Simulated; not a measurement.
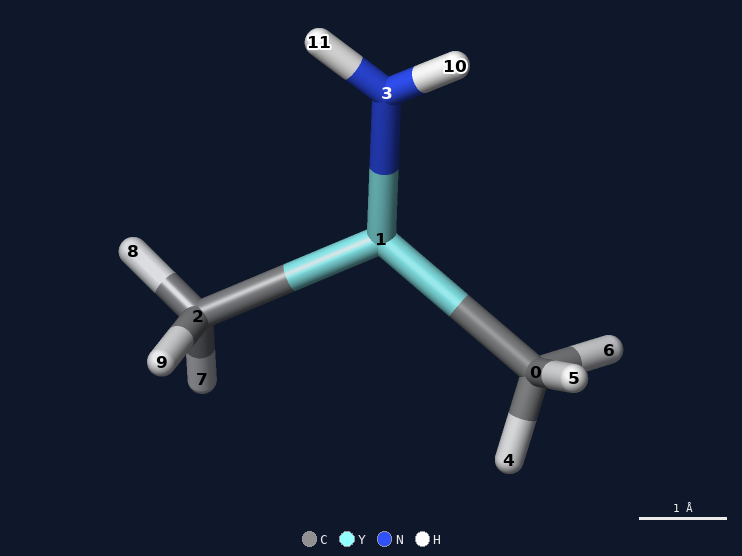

Starting geometry of the run. Atoms are numbered from 0, in the order of the input.

Input:

```yaml
crystal:
  periodic: [false, false, false]
  atoms:
    - {symbol: C, position_ang: [1.409780, 1.432536, -0.908954]}
    - {symbol: Y, position_ang: [0.257821, -0.190298, 0.364906]}
    - {symbol: C, position_ang: [-1.990056, 0.298083, 0.906672]}
    - {symbol: N, position_ang: [0.806066, -2.235871, 0.120244]}
    - {symbol: H, position_ang: [0.791982, 2.319713, -1.106607]}
    - {symbol: H, position_ang: [1.719013, 1.045841, -1.890368]}
    - {symbol: H, position_ang: [2.331144, 1.801979, -0.434839]}
    - {symbol: H, position_ang: [-2.144170, 1.344990, 1.204002]}
    - {symbol: H, position_ang: [-2.423650, -0.321596, 1.703295]}
    - {symbol: H, position_ang: [-2.632629, 0.142772, 0.026763]}
    - {symbol: H, position_ang: [1.621026, -2.592880, -0.366212]}
    - {symbol: H, position_ang: [0.253672, -3.045270, 0.381107]}
basis:
  gaussian: {orbitals: def2-SVP}
hamiltonian: {xc: {name: PBE}}
md: {timestep: 0.5 fs, n_steps: 30, ensemble: nvt_langevin, temperature: 1000, initial_velocities: maxwell_boltzmann, friction: 0.01, seed: 442}
```

Command:

```sh
dft run in.yaml --threads 4 --pin off --events-out ev --progress --plain --max-ram 10444MiB
```

Result (its end):

```
mean field -4729.10748614 eV, -173.7914946114 hartree, gradient 1.5e-5 eV, S^2 0.000000; 1 other end points of the search recorded, 0 dependent functions left out
the calculation of the forces begins
reference -4729.10756246 eV, -173.7914974163 hartree; 19, 19 occupied and 94, 94 virtual orbitals, 1241 factors
md step    30: t =    15.00 fs  T =   498.8 K  F+E_penalty+E_count = -4729.10748614 eV  E_kin = 0.773729 eV  (29 SCF iters)
Total energy: -4729.10756246 eV, -173.7914974163 hartree
Atom 0 at     1.450385     1.470856    -0.793355 Å, force     0.659236     0.351001    -1.508030 eV/Å
Atom 1 at     0.260282    -0.202139     0.331329 Å, force    -0.562149     1.162556     0.364232 eV/Å
Atom 2 at    -2.014762     0.362635     0.858361 Å, force    -0.467767     0.126561    -1.130557 eV/Å
Atom 3 at     0.850279    -2.209145     0.187909 Å, force     0.787501    -1.515625    -0.427396 eV/Å
Atom 4 at     0.956216     2.409853    -1.332256 Å, force     0.572061    -1.711882     0.749170 eV/Å
Atom 5 at     1.467329     0.546492    -1.571561 Å, force    -0.071370     1.416893     0.426061 eV/Å
Atom 6 at     2.572825     1.742262    -0.782315 Å, force    -1.054284    -0.323803     0.166212 eV/Å
Atom 7 at    -2.069725     1.363933     1.389787 Å, force    -0.038617    -0.373557    -0.538289 eV/Å
Atom 8 at    -2.672632    -0.312635     1.447026 Å, force     0.026432    -0.131523     0.059204 eV/Å
Atom 9 at    -2.569242     0.440741    -0.186495 Å, force     0.737467     0.194442     1.487542 eV/Å
Atom 10 at     1.798279    -2.637226    -0.130934 Å, force    -2.117058     0.285174     0.630330 eV/Å
Atom 11 at     0.066389    -2.927281     0.329688 Å, force     1.528549     0.519762    -0.278479 eV/Å
Dipole moment:     0.236603    -0.378237     0.125516 e Å
```

The run converged.

The run behind this (12 atoms in its input) needed 40 s of wall time on 4 threads of Arm Neoverse V1. The host was shared, so the time is rough. The program was a development build.
